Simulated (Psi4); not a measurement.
**Property calculation of SiH2F2**

The run: property calculation of SiH2F2, SMILES [H][Si]([H])(F)F. Method and program: CASSCF/6-311G, RHF (Psi4 1.11).

The geometry comes from this level: GFN2-xTB.

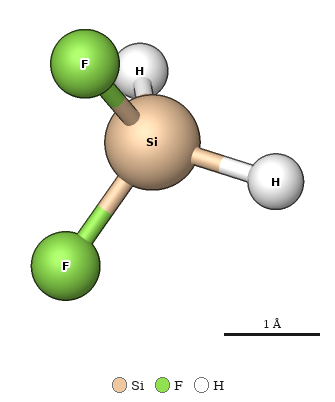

**Figure 1.** The structure (ball-and-stick view, seen at a tilt).

The input (f2h2si.dat):
```
memory 1.6 GB

molecule {
  0 1
  Si
  F 1 r2
  F 1 r3 2 a3
  H 1 r4 3 a4 2 d4
  H 1 r5 4 a5 2 d5

  r2 = 1.594086
  r3 = 1.593871
  a3 = 102.98884
  r4 = 1.442356
  a4 = 107.94831
  d4 = 113.95169
  r5 = 1.442934
  a5 = 120.75254
  d5 = 124.58347
  symmetry c1
  no_reorient
  no_com
}

set basis 6-311G
set reference rhf
set scf_type dfdirj+snlink
set restricted_docc [16]
set mcscf_type conv
set mcscf_algorithm ts
set mcscf_maxiter 40
set active [3]
set num_roots 2
set avg_states [0, 1]
set nat_orbs true
set mcscf_r_convergence 0.0001
set mcscf_e_convergence 1e-07
set soscf true

result, w = energy('casscf', return_wfn=True)
oeprop(w, 'DIPOLE', 'MAYER_INDICES', 'WIBERG_LOWDIN_INDICES', 'QUADRUPOLE')
```

Machine: 1 thread of Intel Xeon @ 2.50GHz (Skylake/Cascade Lake), 64 GiB of memory available, shared host.

Run as:
```bash
psi4 -i f2h2si.dat -o f2h2si.out -n 1
```

Output:
```
Psi4 1.11 release

psi4.driver.p4util.exceptions.ValidationError: Method Second-order SCF: Requires support for non-symmetric density matrices.
     Please set SCF_TYPE to DF, DISK_DF, MEM_DF, CD, PK, DIRECT, or OUT_OF_CORE.

Printing out the relevant lines from the Psithon --> Python processed input file:
    core.set_global_option("AVG_STATES", [0, 1])
    core.set_global_option("NAT_ORBS", "true")
    core.set_global_option("MCSCF_R_CONVERGENCE", 0.0001)
    core.set_global_option("MCSCF_E_CONVERGENCE", 1e-07)
    core.set_global_option("SOSCF", "true")
--> result, w = energy('casscf', return_wfn=True)
    oeprop(w, 'DIPOLE', 'MAYER_INDICES', 'WIBERG_LOWDIN_INDICES', 'QUADRUPOLE')

!----------------------------------------------------------------------------------!
!                                                                                  !
!  Method Second-order SCF: Requires support for non-symmetric density matrices.   !
!      Please set SCF_TYPE to DF, DISK_DF, MEM_DF, CD, PK, DIRECT, or OUT_OF_CORE. !
!                                                                                  !
!----------------------------------------------------------------------------------!

    Psi4 run time: 0:00:00.11
```

Outcome:

- outcome: refused by the program

Settings chosen away from the usual ones: scf_type set to dfdirj+snlink (from pk); soscf set to true. The program refused the input: “Method Second-order SCF: Requires support for non-symmetric density matrices. Please set SCF_TYPE to DF, DISK_DF, MEM_DF, CD, PK, DIRECT, or OUT_OF_CORE.”

The Psi4 run behind this (5 atoms in its input) lasted 1.4 s of wall time on one thread of Intel Xeon Platinum 8259CL (Skylake/Cascade Lake). The machine was shared with other jobs, which can slow a run.
